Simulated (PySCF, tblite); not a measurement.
# C6H4F2: changes of charge, electronic excitations, EPR parameters, part 3 of 3

tblite 0.8.0 and PySCF 2.14.0. Atoms count from 0. The steps go on from the part before.

## 14. Single point (C6H4F2): wB97X-D3(BJ)/ma-def2-TZVP in N,N-dimethylformamide

Geometry: PBE0-D3(BJ)/def2-SVP.

What the job is given:

```
{"job": {"kind": "sp", "xc": "wB97X", "basis": "ma-def2-TZVP", "d3": "d3bj", "grid": 2, "solvent": "N,N-dimethylformamide"}, "charge": 0, "multiplicity": 1}
F      1.765308    -2.013710    -0.095182
C      0.873299    -1.031972    -0.046986
C     -0.482054    -1.310600     0.053217
C     -1.399702    -0.260803     0.098945
C     -0.955465     1.059050     0.048318
C      0.408288     1.336011    -0.052364
C      1.318043     0.289774    -0.102680
F      2.619749     0.527217    -0.210381
H     -0.797159    -2.355001     0.091013
H     -2.466404    -0.480435     0.173056
H     -1.671125     1.882518     0.084603
H      0.787723     2.358603    -0.094793
```

Output:

```text
final grid: 111944 points
cycle   1  E = -431.0116607615  dE = -5.973e-04  |g| = 1.409e-02  |ddm| = 2.719e-01
cycle   2  E = -431.0117194279  dE = -5.867e-05  |g| = 8.720e-03  |ddm| = 7.632e-02
cycle   3  E = -431.0117338925  dE = -1.446e-05  |g| = 2.753e-03  |ddm| = 1.339e-02
cycle   4  E = -431.0117365712  dE = -2.679e-06  |g| = 1.195e-03  |ddm| = 1.367e-02
cycle   5  E = -431.0117369675  dE = -3.964e-07  |g| = 2.094e-04  |ddm| = 3.107e-03
cycle   6  E = -431.0117369841  dE = -1.652e-08  |g| = 1.030e-04  |ddm| = 5.733e-04
cycle   7  E = -431.0117369885  dE = -4.464e-09  |g| = 2.495e-05  |ddm| = 2.902e-04
converged SCF energy = -431.0117369885
```

Run time: 21 s. Hardware: 1 thread of Arm Neoverse V2, shared host; peak memory 1.7 GiB.

## 15. Single point (C₆H₄F₂+ (doublet), F[C]1C=CC=CC1=[F+]): wB97X-D3(BJ)/ma-def2-TZVP in N,N-dimethylformamide

Geometry: PBE0-D3(BJ)/def2-SVP.

What the job is given:

```
{"job": {"kind": "sp", "xc": "wB97X", "basis": "ma-def2-TZVP", "d3": "d3bj", "grid": 2, "solvent": "N,N-dimethylformamide"}, "charge": 1, "multiplicity": 2}
F      1.571365    -1.984270    -0.773400
C      0.763589    -1.064148    -0.386246
C     -0.495118    -1.349853     0.134457
C     -1.281969    -0.281555     0.521997
C     -0.822888     1.078645     0.392974
C      0.424897     1.376119    -0.123183
C      1.228048     0.310183    -0.516481
F      2.403085     0.478289    -1.008185
H     -0.821113    -2.388556     0.222541
H     -2.276597    -0.463223     0.937836
H     -1.483973     1.887992     0.713930
H      0.792424     2.398923    -0.229882
```

Output:

```text
final grid: 111944 points
cycle   1  E = -430.7579759440  dE = -6.227e-04  |g| = 1.799e-02  |ddm| = 2.679e-01
cycle   2  E = -430.7580042345  dE = -2.829e-05  |g| = 1.921e-02  |ddm| = 6.103e-02
cycle   3  E = -430.7581110687  dE = -1.068e-04  |g| = 1.985e-03  |ddm| = 1.088e-02
cycle   4  E = -430.7581171803  dE = -6.112e-06  |g| = 9.985e-04  |ddm| = 1.069e-02
cycle   5  E = -430.7581190567  dE = -1.876e-06  |g| = 4.743e-04  |ddm| = 3.038e-03
cycle   6  E = -430.7581198529  dE = -7.962e-07  |g| = 3.467e-04  |ddm| = 1.030e-03
cycle   7  E = -430.7581204257  dE = -5.727e-07  |g| = 1.448e-04  |ddm| = 1.266e-03
cycle   8  E = -430.7581205490  dE = -1.233e-07  |g| = 7.444e-05  |ddm| = 4.865e-04
cycle   9  E = -430.7581205856  dE = -3.660e-08  |g| = 2.171e-05  |ddm| = 4.090e-04
cycle  10  E = -430.7581205872  dE = -1.638e-09  |g| = 1.096e-05  |ddm| = 7.106e-05
converged SCF energy = -430.7581205872
```

Run time: 43 s. Hardware: 1 thread of Arm Neoverse V2, shared host; peak memory 1.6 GiB.

## 16. Changes of charge: wB97X-D3(BJ)/ma-def2-TZVP

This step combines the energies above: geometries from PBE0-D3(BJ)/def2-SVP, zero-point and thermal terms from PBE0-D3(BJ)/def2-SVP.

What the job is given:

```
{"job": {"kind": "rx", "dirs": [1], "geom": {"xc": "PBE0", "basis": "def2-SVP", "d3": "d3bj", "grid": 1}, "hess": 1, "level": {"xc": "wB97X", "basis": "ma-def2-TZVP", "d3": "d3bj", "solvents": ["N,N-dimethylformamide"]}}, "charge": 0, "multiplicity": 1}
F      1.765308    -2.013710    -0.095182
C      0.873299    -1.031972    -0.046986
C     -0.482054    -1.310600     0.053217
C     -1.399702    -0.260803     0.098945
C     -0.955465     1.059050     0.048318
C      0.408288     1.336011    -0.052364
C      1.318043     0.289774    -0.102680
F      2.619749     0.527217    -0.210381
H     -0.797159    -2.355001     0.091013
H     -2.466404    -0.480435     0.173056
H     -1.671125     1.882518     0.084603
H      0.787723     2.358603    -0.094793
```

Output (the driver's rows laid out field by field):

```text
ionisation and electron attachment, wB97X-D3(BJ)/ma-def2-TZVP // PBE0-D3(BJ)/def2-SVP

row 1
  change                  oxidation
  charge                  1
  multiplicity            2
  vertical_ev             9.3633
  vertical_s2             0.774
  formula                 C6H4F2
  smiles                  F[C]1C=CC=CC1=[F+]
  kept                    yes
  pieces                  1
  point_group             C2v
  adiabatic_electronic_ev 9.1589
  adiabatic_ev            9.136
  free_energy_ev          9.1106
  s2                      0.773
  bonds_moved             1 6 1.396 1.457; 3 4 1.394 1.441; 0 1 1.327 1.284; 6 7 1.328 1.285
  spin_on                 1 C 0.285; 6 C 0.284; 4 C 0.253; 3 C 0.249
  charge_moved            1 C 0.14; 6 C 0.139; 4 C 0.127; 3 C 0.127
  vertical_back_ev        8.8456
  relaxation_parent_ev    0.3132
  relaxation_ion_ev       0.2045
  reorganisation_ev       0.5177
  solution                solvent N,N-dimethylformamide, absolute_potential_v 6.8529, solvation_parent_kj -13.59, solvation_ion_kj -231.42
```

Wall time 24 min (1 thread of Arm Neoverse V2, shared host); peak memory 1.6 GiB.

Energy taken up on oxidation, or given off on reduction (eV; adiabatic with zero-point energy):

| change | product | vertical | adiabatic | free energy | reorganisation | ⟨S²⟩ |
| --- | --- | --- | --- | --- | --- | --- |
| oxidation (multiplicity 2) | F[C]1C=CC=CC1=[F+] | 9.36 | 9.14 | 9.11 | 0.52 | 0.77 |

On oxidation to multiplicity 2 charge changes most on C1 (+0.14 e), C6 (+0.14 e), C4 (+0.13 e); the spin sits on C1 (0.28), C6 (0.28), C4 (0.25); the bond C1–C6 goes from 1.396 to 1.457 Å; the absolute potential is 6.85 V in N,N-dimethylformamide.

## 17. Electronic excitations: TDDFT CAM-B3LYP/def2-SVPD

The job, as its differences from that of step 16:

```diff
@@ -1,2 +1,2 @@
-{"job": {"kind": "rx", "dirs": [1], "geom": {"xc": "PBE0", "basis": "def2-SVP", "d3": "d3bj", "grid": 1}, "hess": 1, "level": {"xc": "wB97X", "basis": "ma-def2-TZVP", "d3": "d3bj", "solvents": ["N,N-dimethylformamide"]}}, "charge": 0, "multiplicity": 1}
+{"job": {"kind": "uv", "xc": "CAM-B3LYP", "basis": "def2-SVPD", "nstates": 6, "ntriplets": 0}, "charge": 0, "multiplicity": 1}
 F      1.765308    -2.013710    -0.095182
```

With the program's defaults for keys left out, this is: TDDFT CAM-B3LYP/def2-SVPD, vertical, gas phase, core orbitals frozen in the response.

Output:

```text
coarse grid: 11168 points
cycle   1  E = -430.1002012065  dE =  1.587e+00  |g| = 6.133e-01  |ddm| = 9.361e+00
cycle   2  E = -430.0739963578  dE =  2.620e-02  |g| = 7.594e-01  |ddm| = 2.106e+00
cycle   3  E = -430.1749335507  dE = -1.009e-01  |g| = 5.783e-02  |ddm| = 1.062e+00
cycle   4  E = -430.1755863536  dE = -6.528e-04  |g| = 2.321e-02  |ddm| = 1.884e-01
cycle   5  E = -430.1757072251  dE = -1.209e-04  |g| = 7.395e-03  |ddm| = 8.184e-02
cycle   6  E = -430.1757200272  dE = -1.280e-05  |g| = 1.283e-03  |ddm| = 2.210e-02
cycle   7  E = -430.1757205087  dE = -4.815e-07  |g| = 5.012e-04  |ddm| = 4.517e-03
final grid: 111944 points
cycle   8  E = -430.2470283472  dE = -3.050e-05  |g| = 4.173e-03  |ddm| = 1.292e-01
cycle   9  E = -430.2470270067  dE =  1.340e-06  |g| = 5.280e-03  |ddm| = 1.731e-02
cycle  10  E = -430.2470318052  dE = -4.798e-06  |g| = 3.458e-04  |ddm| = 7.080e-03
cycle  11  E = -430.2470318283  dE = -2.309e-08  |g| = 1.224e-04  |ddm| = 1.097e-03
cycle  12  E = -430.2470318324  dE = -4.042e-09  |g| = 2.172e-05  |ddm| = 4.572e-04
cycle  13  E = -430.2470318325  dE = -1.736e-10  |g| = 1.330e-05  |ddm| = 8.127e-05
converged SCF energy = -430.2470318325

Static polarisability (au): isotropic 67.796, principal 41.641 79.832 81.914

Singlet excitations
state   eV       nm        f      main configurations
  1   5.4106    229.2   0.01372   H->L 0.68, H-1->L+1 0.32
  2   6.1984    200.0   0.00040   H->L+1 0.52, H-1->L 0.47
  3   6.9896    177.4   0.00908   H->L+3 0.69, H->L+2 0.23
  4   7.1327    173.8   0.59169   H-1->L 0.50, H->L+1 0.46
  5   7.1771    172.7   0.57230   H-1->L+1 0.66, H->L 0.31
  6   7.2724    170.5   0.00939   H->L+2 0.72, H->L+3 0.24
```

Run time: 29 s. Hardware: 1 thread of Arm Neoverse V2, shared host.

Frontier orbitals and where they lie:

| orbital | eV | atoms |
| --- | --- | --- |
| HOMO−3 | -12.13 | C4 17 %, C3 17 %, C2 14 % |
| HOMO−2 | -11.84 | C6 12 %, C1 12 %, F7 11 % |
| HOMO−1 | -9.03 | C5 25 %, C2 25 %, C3 11 % |
| HOMO | -8.62 | C4 18 %, C3 18 %, C1 18 % |
| LUMO | 0.33 | C5 22 %, C2 22 %, C6 11 % |
| LUMO+1 | 0.66 | C4 20 %, C3 20 %, C1 15 % |
| LUMO+2 | 1.50 | C3 16 %, C4 16 %, H10 15 % |

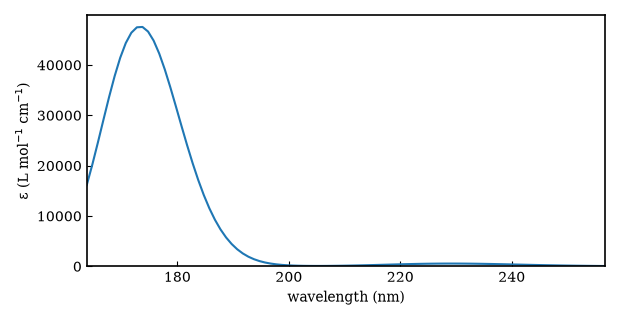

Absorption spectrum: each of the 6 states is a Gaussian band of 0.4 eV half-width at 1/e. Beyond the last state computed it falls off for lack of states.

Further results of this job:

| property | computed |
| --- | --- |
| dipole moment (D) | 2.64 |
| polarisability (Å³) | 10.05 |
| HOMO–LUMO gap (eV) | 8.94 |
| −ε(HOMO) (eV) | 8.62 |

## 18. EPR parameters (C₆H₄F₂+ (doublet), F[C]1C=CC=CC1=[F+]): UKS B3LYP, pcH-1 on C F H

What the job is given:

```
{"job": {"kind": "epr", "basis": "pcH-1"}, "charge": 1, "multiplicity": 2}
F      1.571365    -1.984270    -0.773400
C      0.763589    -1.064148    -0.386246
C     -0.495118    -1.349853     0.134457
C     -1.281969    -0.281555     0.521997
C     -0.822888     1.078645     0.392974
C      0.424897     1.376119    -0.123183
C      1.228048     0.310183    -0.516481
F      2.403085     0.478289    -1.008185
H     -0.821113    -2.388556     0.222541
H     -2.276597    -0.463223     0.937836
H     -1.483973     1.887992     0.713930
H      0.792424     2.398923    -0.229882
```

With the program's defaults for keys left out, this is: UKS B3LYP, pcH-1 on C F H, non-relativistic, mean-field spin-orbit, GIAO.

Output:

```text
UKS, coarse grid
  cycle   1  E = -430.29976293  |g| = 5.11e-01
  cycle   2  E = -430.06044758  |g| = 9.45e-01
  cycle   3  E = -430.39738459  |g| = 8.76e-02
  cycle   4  E = -430.39788508  |g| = 8.56e-02
  cycle   5  E = -430.40192250  |g| = 1.28e-02
  cycle   6  E = -430.40198109  |g| = 6.91e-03
  cycle   7  E = -430.40200831  |g| = 1.50e-03
  cycle   8  E = -430.40201249  |g| = 2.80e-04
UKS, final grid
  cycle   1  E = -430.40198294  |g| = 1.68e-04
  cycle   2  E = -430.40198294  |g| = 2.13e-04
  cycle   3  E = -430.40198296  |g| = 6.97e-05
  cycle   4  E = -430.40198296  |g| = 3.65e-05
  cycle   5  E = -430.40198296  |g| = 2.44e-05
E = -430.40198296 Eh   <S^2> = 0.7629 (exact 0.7500)
g shifts (ppm)      1          2          3
  rmc          -207       -207       -207
  gc             -2         51         41
  oz_so         -72       2115       3058
  total        -281       1958       2892
hyperfine (MHz)  atom isotope    a_iso     a_fc   dipolar eigenvalues
    0   19F      78.63      78.63   -181.58   -175.36    356.93
    1   13C      17.40      17.40    -28.49    -26.79     55.29
    2   13C     -21.47     -21.47    -13.42      6.43      6.99
    3   13C      15.42      15.42    -21.86    -20.70     42.56
    4   13C      15.76      15.76    -22.11    -20.95     43.07
    5   13C     -21.58     -21.58    -13.57      6.50      7.06
    6   13C      17.25      17.25    -28.34    -26.62     54.96
    7   19F      78.11      78.11   -180.26   -174.03    354.29
    8    1H       3.82       3.82     -3.07      0.09      2.98
    9    1H     -18.45     -18.45    -10.79     -2.63     13.42
   10    1H     -18.64     -18.64    -10.89     -2.63     13.52
   11    1H       3.89       3.89     -3.07      0.13      2.95
```

Wall time 42 s (1 thread of Arm Neoverse V2, shared host).

Principal g values 2.00204, 2.00428, 2.00521; g(iso) = 2.00384, against 2.00232 for a free electron.

Hyperfine couplings; where a row names several nuclei, a(iso) is their mean (it holds for fast rotation or exchange) and the dipolar term the largest among them:

| nuclei | isotope | a(iso) (MHz) | a(iso) (G, at g = 2.0023) | largest dipolar term (MHz) |
| --- | --- | --- | --- | --- |
| F0, F7 | 19F | 78.4 | 28.0 | 356.9 |
| C2, C5 | 13C | -21.5 | -7.7 | -13.6 |
| H9, H10 | 1H | -18.5 | -6.6 | 13.5 |
| C1, C6 | 13C | 17.3 | 6.2 | 55.3 |
| C3, C4 | 13C | 15.6 | 5.6 | 43.1 |
| H8, H11 | 1H | 3.9 | 1.4 | -3.1 |

Mulliken spin populations:

| atom | value (e) |
| --- | --- |
| F0 | 0.07 |
| C1 | 0.29 |
| C2 | -0.12 |
| C3 | 0.26 |
| C4 | 0.26 |
| C5 | -0.12 |
| C6 | 0.29 |
| F7 | 0.07 |
| H8 | 0.00 |
| H9 | -0.01 |
| H10 | -0.01 |
| H11 | 0.00 |

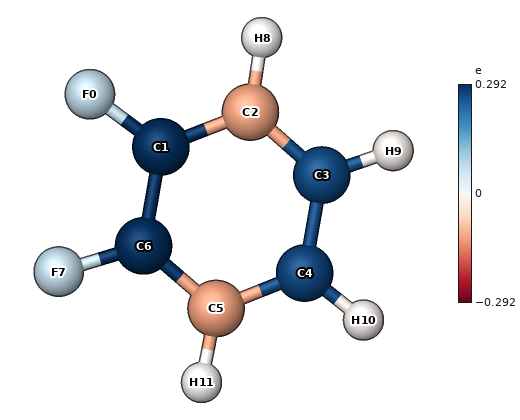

Mulliken spin populations, as colours on the atoms.

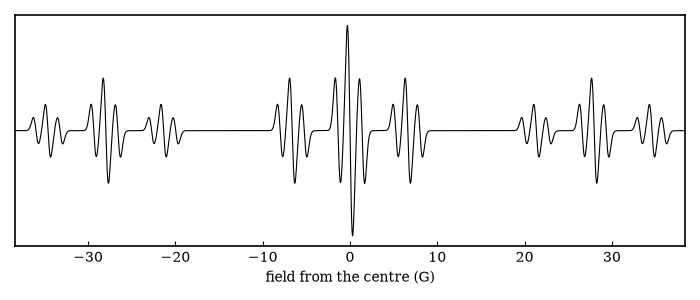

First-order isotropic spectrum (first derivative, main isotopes with spin only, couplings over 0.8 MHz, Gaussian width 0.3 G; couplings of the frozen geometry, rotation of groups not averaged beyond the rows shown).

## 19. Spectra of the species

What the job is given:

```
{"job": {"kind": "rx", "dirs": [1], "geom": {"xc": "PBE0", "basis": "def2-SVP", "d3": "d3bj", "grid": 1}, "hess": 1, "level": {"xc": "wB97X", "basis": "ma-def2-TZVP", "d3": "d3bj", "solvents": ["N,N-dimethylformamide"]}, "spectra": true}, "charge": 0, "multiplicity": 1}
F      1.765308    -2.013710    -0.095182
C      0.873299    -1.031972    -0.046986
C     -0.482054    -1.310600     0.053217
C     -1.399702    -0.260803     0.098945
C     -0.955465     1.059050     0.048318
C      0.408288     1.336011    -0.052364
C      1.318043     0.289774    -0.102680
F      2.619749     0.527217    -0.210381
H     -0.797159    -2.355001     0.091013
H     -2.466404    -0.480435     0.173056
H     -1.671125     1.882518     0.084603
H      0.787723     2.358603    -0.094793
```

Output:

```text
uv Fc1ccccc1F +0: TDDFT CAM-B3LYP/def2-SVPD, vertical, gas phase, core orbitals frozen in the response
epr F[C]1C=CC=CC1=[F+] +1: UKS B3LYP, pcH-1 on C F H, non-relativistic, mean-field spin-orbit, GIAO
```

Wall time 71 s (1 thread of Arm Neoverse V2, shared host).

This step only lists the spectra that were run on the species above.

## 20. What came out

What follows sums up all 3 parts.

| quantity | value |
| --- | --- |
| strongest single infrared mode (GFN2-xTB) | 1486 cm⁻¹, 170 km/mol |
| zero-point energy (GFN2-xTB) | 51.1 kcal/mol |
| point group | C2v |
| rotational constants (main isotopes) | 3.28, 2.23, 1.33 GHz |
| ionisation energy (wB97X-D3(BJ)/ma-def2-TZVP) | vertical 9.36 eV, adiabatic 9.14 eV |
| lowest singlet (CAM-B3LYP/def2-SVPD) | 5.41 eV (229 nm), f = 0.014 |
| brightest single state of those computed | state 4, 7.13 eV, f = 0.592 |

In words: No mode is imaginary among the 30: a minimum at this level. The strongest single mode, at 1486 cm⁻¹, is spread over many atoms; the largest shares are those of C1, C6. Unscaled tight-binding wavenumbers are off by several per cent, some by more. Its intensities can rank the bands wrongly. The optimisation took 4 steps and gained 0.039 eV; among the close pairs (by a distance rule), F0–C1 changed most, from 1.344 to 1.327 Å (PBE0/def2-SVP). At wB97X-D3(BJ)/ma-def2-TZVP, relaxation with the zero-point term after oxidation moves the energy taken up from 9.36 eV (vertical) to 9.14 eV (adiabatic, with zero-point energy). The lowest singlet, at 5.41 eV, is HOMO→LUMO 0.68, HOMO−1→LUMO+1 0.32 and is weak; of the 6 states computed, the strongest absorption comes from state 4 at 7.13 eV.
